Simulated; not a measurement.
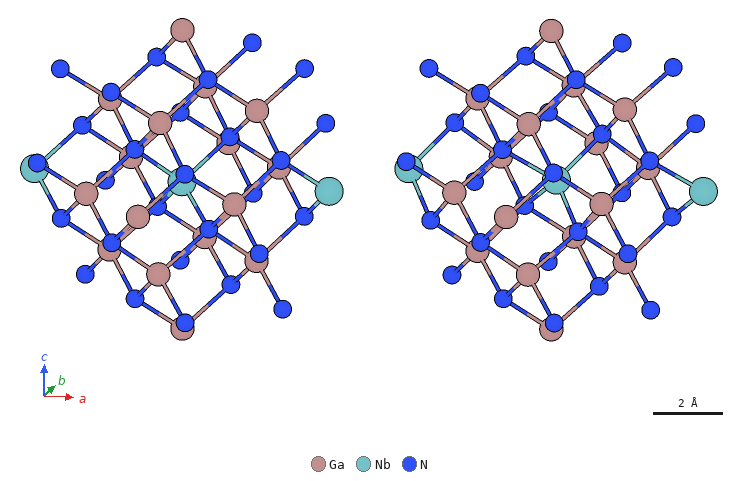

Two geometries of a defect cell of composition Ga30Nb2N32, drawn at one scale. One is the start of a relaxation, the other its converged end. The picture is a ball-and-stick view of the atoms within 5.0 Å of the atom that moves most (axes of the cell of the calculation (origin shifted)), seen slightly off an axis.

Computed with DFT, PBEsol, PAW, plane waves. Settings: plane-wave cutoff 420 eV; k-point mesh 1 × 1 × 1; mesh shifted by (0.25, 0.25, 0.25); no spin polarisation; atoms relaxed in a fixed cell; force threshold 0.03 eV/Å; at most 80 steps.

### Which one is relaxed?

The right one is the relaxed one. After 7 geometry steps the energy has fallen by 1.266 eV per cell of the calculation. Largest force component: 1.5 eV/Å at the start, 0.021 eV/Å at the end. The largest move is that of a Nb atom, 0.17 Å roughly along [3 0 1]. Largest moves by element: Nb 0.17 Å, N 0.13 Å, Ga 0.08 Å. The lattice vectors keep their values. Near-neighbour distances that change, for instance: N–Nb 1.913 → 2.042 Å, N–Nb 1.943 → 2.038 Å, N–Nb 1.961 → 2.046 Å, Ga–N 2.025 → 1.961 Å. Bond angles that change, for instance: N–Nb–N 111.7° → 101.1°, N–Nb–N 110.5° → 101.6°, N–Nb–N 108.1° → 116.3°.

Time and hardware: the PBEsol relaxation behind this (64 atoms in its input) took 11 s of wall time on one NVIDIA GB300 GPU, with 8 threads of Arm Neoverse V2. Command: `dft run in.yaml --threads 8 --pin off --max-ram 118750MiB --runs-dir r --events-out ev --progress --plain --backend cuda --devices 0,`. The host was shared with other jobs. The program was a development build.
